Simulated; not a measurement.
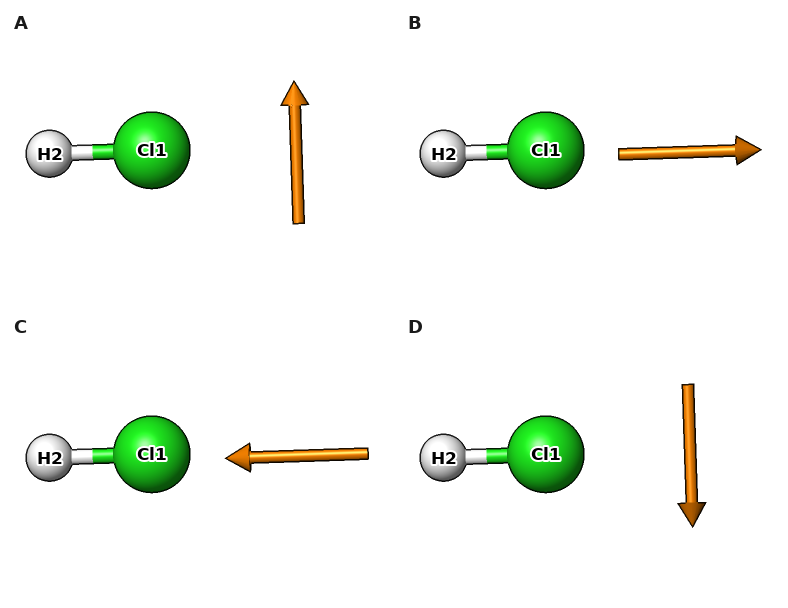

The same molecule four times, each with an arrow. The computed structure is the end point of a PBE0-D4/def2-TZVP optimisation. Properties computed with RKS PBE0-D4/def2-TZVP.

**Which arrow points along the dipole moment, from the negative to the positive end?**

C. The dipole moment is 1.26 D; it points from the side of Cl1 to the side of H2 (the outermost atoms at the two ends).

Time and hardware: the PBE0-D4/def2-TZVP relaxation behind this (2 atoms in its input) took 0.8 s of wall time on 4 threads of Arm Neoverse N1. The host was shared with other jobs. The program was a development build.
